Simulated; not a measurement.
# States layer by layer in Sc/Pb(110)

The density of states of Sc/Pb(110), projected onto the atoms of each layer (PBE, 3 × 5 k-points in the plane). Symbols along the top name the layers, the dashed line is the Fermi level. The brightest or darkest 1 % of values share one colour.

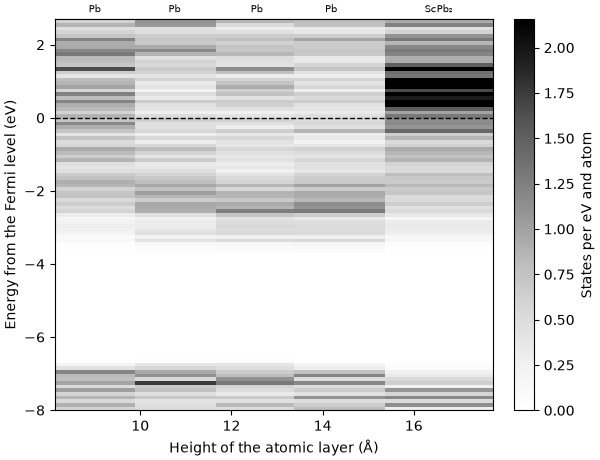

Within 1 eV of the Fermi level the ScPb₂ layer at 16.5 Å has the most states, 1.43 per eV and atom, and the Pb layers at 10.8 and 14.2 Å the fewest, 0.47. There is one Sc atom to 34.7 Å² of surface. Sc sits on the upper face alone. The lower face is bare. Only some of the empty bands were computed, so the map stops below the last of them and may lack states near its top. Spin–orbit coupling is left out.

The run (relaxation of atoms and DOS, PBE, ScPb10, 22 atoms, k-mesh 3×5×1, cutoff 420 eV) took 18 min on 4 threads of Arm Neoverse V1, shared host.
